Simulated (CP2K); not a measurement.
Consider methanethiol at its PBE geometry (Å).

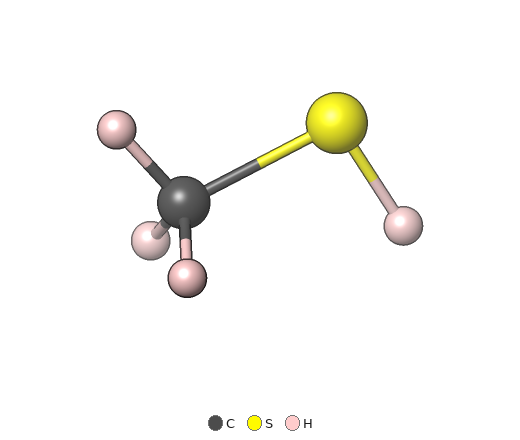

The molecule (carbon dark grey, sulfur yellow, hydrogen pink).

```xyz
6

C    -0.4950   -0.0167    0.0104
S     1.1316    0.7993   -0.1027
H    -0.6195   -0.5325    0.9694
H    -1.2408    0.7846   -0.0547
H    -0.6553   -0.7132   -0.8202
H     1.8791   -0.3215   -0.0022
```

Method: CP2K XAS_TDP, all-electron GAPW, PBEh(45%), aug-cc-pVTZ, TDA, ZORA, spin–orbit coupling.

Predict the bright core excitations at the S L₂,₃ edge.

Leading lines: S2 163.69 eV. The leading line of an atom is its first one with 35 % of the strongest within 2.5 eV of its lowest line over the strength cut. 

The first six lines of each atom computed with a strength over 0.0003:

| atom | energy (eV) | states | strength, one atom |
| --- | --- | --- | --- |
| S2 (bonded to C and H) | 162.31 | 1 | 0.0006 |
|  | 162.58 | 1 | 0.0024 |
|  | 162.85 | 1 | 0.0021 |
|  | 163.23 | 2 | 0.0005 |
|  | 163.58 | 1 | 0.0010 |
|  | 163.65 | 1 | 0.0013 |

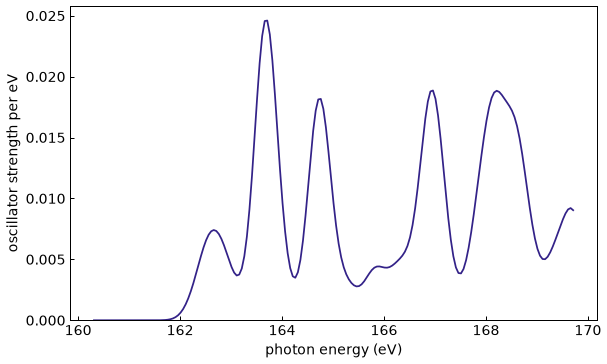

All atoms added, broadened by 0.5 eV.

Lines are vertical, at one geometry, with no vibrational structure. Without a correction of the core level, line positions, and the gaps between valence and Rydberg lines, follow the share of exact exchange. Rydberg lines, and the discretised continuum above threshold, depend on the basis and the box.

Run time: 61 s on 2 threads of Arm Neoverse V1, shared host (CP2K, core-level spectrum, PBEh(45%), all-electron, CH4S, 6 atoms, basis aug-cc-pVTZ).

[Banner, clock and machine lines of the logs are left out without a mark of their own.]

[Logs are printed without paths, hosts, clocks, repeated set-up lines and the standing remarks that a program may print on its own settings, such as how far it seeks lower states.]

[Hosts, paths, dates, database ids (printed as entryN), source tags and the programs' standing remarks are cut or masked in the printed files.]
